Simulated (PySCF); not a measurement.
Au(PF3)(CN) (CAuF3NP).

Method: LC-wPBE/def2-SVPD; geometry: GFN2-xTB; program: PySCF. Core potentials replace the inner electrons of Au; spin–orbit coupling isn't included. This is a single-reference result, which may miss multireference character in this system. No frequency check shows the geometry to be a minimum. GFN2-xTB bond lengths at metals and heavier atoms can be off by up to 0.1 Å and shapes distorted, which carries into these values.

Geometry (Å), atoms numbered from 1:

```
Au1     -0.6403    0.0050    0.0307
P2       1.6672    0.0041    0.0189
F3       2.5330   -1.1870    0.5950
F4       2.5839    1.1519    0.6097
F5       2.3445   -0.0010   -1.4062
C6      -2.5800   -0.0065   -0.0469
N7      -3.7277   -0.0133   -0.0875
```

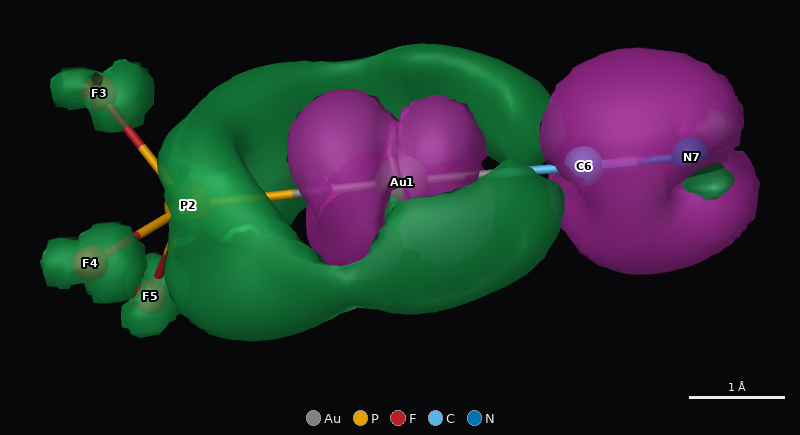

Unrelaxed difference density of S₃ less the ground state (TDA singlet states), ±0.015 e/Å³; green: gain, purple: loss.

How does the charge move on excitation?

0.69 e is displaced in all, of which about 0.3 e passes between atoms: N7 (0.21 e) and C6 (0.10 e) lose electrons and P2 (0.22 e) gains them. The state: 6.14 eV (202 nm), f = 0.000 (dark), mixed metal–ligand; the leading pair carries 71 %; hole on Au1 (39 %), N7 (34 %) and C6 (22 %), electron on Au1 (40 %), P2 (25 %) and N7 (13 %) (shares are of the whole state, not of the leading pair alone); their centroids lie 1.5 Å apart.

Run time: the PySCF run behind this (7 atoms in its input) needed 13 min of wall time on one thread of Intel Xeon at 2.5 GHz (Skylake/Cascade Lake). The host was shared with other jobs, which can slow a run.
